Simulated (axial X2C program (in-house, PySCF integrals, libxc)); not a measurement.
Run report: IrGa, relativistic diatomic calculation

System: IrGa, single determinant with M_S = 1 and |Λ| = 2.
Method: TPSSh, spin-free X2C-1e, Ir dyall-cv3z, Ga dyall-cv3z (cores contracted) (axial X2C program (in-house, PySCF integrals, libxc)).

### Input file
```
{"zs": [77, 31], "q": 0, "bas": ["dyall-cv3z", "dyall-cv3z"], "levels": ["PBE0", "HF", "TPSSh"], "cc": true, "r0": 2.46, "thr": -1.0, "nmax": 90, "npts": 10, "nst": 2, "ntry": 6}
```

The line is the task of a batch: nuclear charges, charge, bases, the levels to run, a first guess of the distance and further settings. This report covers TPSSh without spin-orbit coupling. The log is that of the reference distance 2.394 Å.

Hardware: 1 thread of AMD EPYC (Zen 4), 64 GiB of memory available, shared host.

Launched within a batch (the task file carries these settings):
```bash
python <driver script> task.json out
```

### Log
```
spin-free X2C-1e  TPSSh
basis functions 286  fitting functions 1506  grid points 5804
iter        total energy     max residual
   1     -19773.047890429     3.36e-01
   2     -19773.047812392     1.70e-02
   3     -19773.030103693     3.24e-02
   4     -19773.045394737     9.47e-03
   5     -19773.050296403     6.69e-04
   6     -19773.050302459     5.23e-04
   7     -19773.050314755     2.44e-04
   8     -19773.050317842     1.27e-04
   9     -19773.050320399     1.32e-04
  10     -19773.050321555     1.54e-05
  11     -19773.050321598     4.03e-06
  12     -19773.050321599     1.52e-06
converged
one-electron -28214.47730102  Coulomb 8342.29371945  exact exchange -42.17970351  xc functional -386.31694565  nuclear repulsion 527.62990913
```

### The points of the curve

| R (Å) | E (hartree) | dipole (D; origin at the first atom, positive when the second is positive) | highest filled (eV) | lowest empty (eV) |
| --- | --- | --- | --- | --- |
| 2.250 | −19773.048687 | −0.31 | −5.01 | −3.83 |
| 2.322 | −19773.050355 | −0.15 | −5.02 | −3.78 |
| 2.394 | −19773.050322 | 0.13 | −4.98 | −3.70 |
| 2.478 | −19773.048450 | 0.49 | −4.89 | −3.59 |
| 2.562 | −19773.045054 | 0.86 | −4.79 | −3.47 |

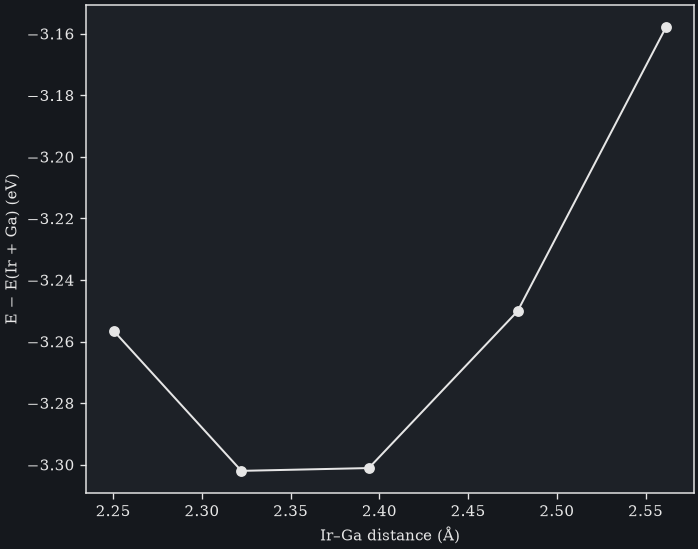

Figure 1. Energy at 5 bond lengths, for one set of occupations held fixed; the line joins the points. A polynomial of degree 3 through 5 points gives rₑ = 2.355 Å, ωₑ = 211.4 cm⁻¹ and Bₑ = 0.05985 cm⁻¹. The minimum lies 3.31 eV below Ir + Ga, each computed as one determinant at the same level.

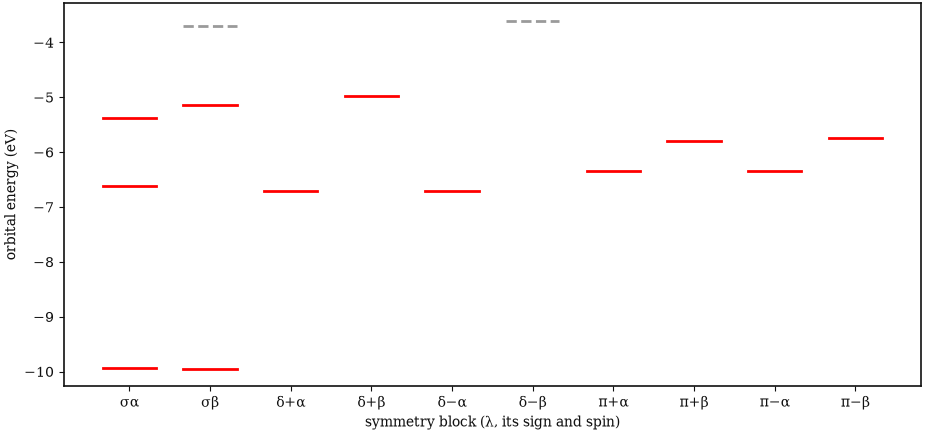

Figure 2. Orbital energies near the frontier at 2.39 Å, filled (solid) and empty (dashed); a label such as π−α means λ = −1 and α spin. The highest filled orbital (δ+β; 99 % Ir d) lies at −4.98 eV, the lowest empty one (σβ; 52 % Ir d, 36 % Ir s) at −3.70 eV.

### Key numbers

| quantity | value |
| --- | --- |
| outcome | converged |
| bond length rₑ | 2.355 Å |
| ωₑ | 211.4 cm⁻¹ |
| energy at the minimum | −19773.05053 hartree |
| depth below the fragments | 3.31 eV |
| largest ⟨S²⟩ along the curve | 2.02 |
| wall time | 8.8 s |

### Notes

Limits: 5 of the 10 points asked for were kept.
